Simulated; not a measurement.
# PdPtS2 (built on the sites of a database entry of PtS): vibrational entropy S against temperature, fitted and tested on a withheld row

System: PdPtS2 (built on the sites of a database entry of PtS), 1 Pt, 1 Pd and 2 S in the cell, space group Pmmm. Cell as run: a = 3.466, b = 3.482, c = 6.084 Å, angles 90.0, 90.0, 90.0°, 4 atoms. From the study “PdPtS2 (built on the sites of a database entry of PtS): from the cell to its phonons”.

Method: DFT PBEsol, scalar-relativistic, plane waves, PAW. Settings shared by all rows: cutoff 420 eV, 12×12×8 k-mesh, 2×2×2 q-mesh, Methfessel-Paxton occupations, smearing width 0.2 eV. The program's warnings: eigensolver not converged, field response mesh resolution and phonon interpolation lacks quadrupole term. The q mesh stands for a supercell only 6.9 Å across, so branches between the solved wavevectors are rough. Spin-orbit coupling is left out, which can matter for the heavy elements here. A phonon run warned that its eigensolver left some bands unconverged in a pass. The starting cell was built on a prototype and not taken from a measurement, so the phase need not exist. These are harmonic frequencies at zero temperature: anharmonic shifts, linewidths and thermal expansion are left out.

Harmonic thermodynamic functions per atom, from the density of states. Interpolated from a 2×2×2 q mesh, rough between the solved points.

The table, with one value held back:

| temperature (K) | vibrational entropy S (J/mol-atom/K) |
| --- | --- |
| 0 | 0.00 |
| 50 | 3.13 |
| 100 | 8.92 |
| 200 | 19.43 |
| 300 | 27.67 |
| 400 | 34.12 |
| 500 | ? |
| 600 | 43.68 |
| 700 | 47.40 |
| 800 | 50.66 |
| 900 | 53.54 |
| 1000 | 56.13 |

Fit the rows given and predict the vibrational entropy S at temperature = 500 K.

**Law.** At high temperature the harmonic entropy is S = 3R [ln(T/θ₀) + 1] + b/T², with kθ₀ the geometric mean of ħω, so S − 3R ln T is a straight line in 1/T² (3R = 24.943 J/(mol K), T in K). Only rows from 300 K up are used. In symbols, S − 3R ln T = c0 + c1 (10⁴/T²), with vibrational entropy S in J/mol-atom/K.

**Fit.** Least squares on 7 rows: the means are 0.0371096 for 10⁴/T² and -115.743 for S − 3R ln T; the sums about the means are Sxx = 0.00829651 and Sxy = 0.129225. So c1 = Sxy/Sxx = 15.5758 and c0 = -115.743 − c1 × 0.0371096 = -116.321.

| temperature (K) | 10⁴/T² | S − 3R ln T | computed | fit | computed − fit |
| --- | --- | --- | --- | --- | --- |
| 300 | 0.11111 | -114.6017 | 27.67 | 27.681 | -0.011 |
| 400 | 0.0625 | -115.3275 | 34.12 | 34.100 | 0.020 |
| 600 | 0.027778 | -115.8812 | 43.68 | 43.673 | 0.007 |
| 700 | 0.020408 | -116.0062 | 47.40 | 47.403 | -0.003 |
| 800 | 0.015625 | -116.0769 | 50.66 | 50.659 | 0.001 |
| 900 | 0.012346 | -116.1349 | 53.54 | 53.546 | -0.006 |
| 1000 | 0.01 | -116.1729 | 56.13 | 56.138 | -0.008 |

The intercept is 3R (1 − ln θ₀), so θ₀ = exp(1 − c0/3R) = 288 K, or 200 cm⁻¹.

**Prediction.** At temperature = 500 K, 10⁴/T² = 0.04, the fit gives S − 3R ln T = -115.6980, so the law predicts 39.315 J/mol-atom/K. The computed value is 39.33 J/mol-atom/K, 0.015 above the prediction (under 0.1 % of it). The row lies between fitted rows, so this is an interpolation.

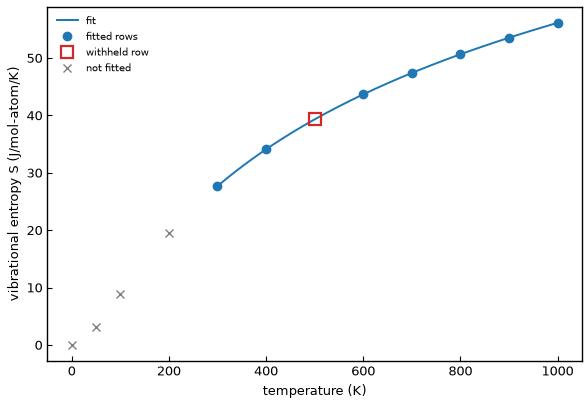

The rows, the fitted law and the withheld row.

Measured cost: 8.4 min on 8 threads of Arm Neoverse V2, shared host (DFPT phonons, PBEsol, PdPtS2, 4 atoms, k-mesh 12×12×8, cutoff 420 eV, q-mesh 2×2×2).

[Hosts, paths, dates, database ids (printed as entryN), source tags and the programs' standing remarks are cut or masked in the printed files.]
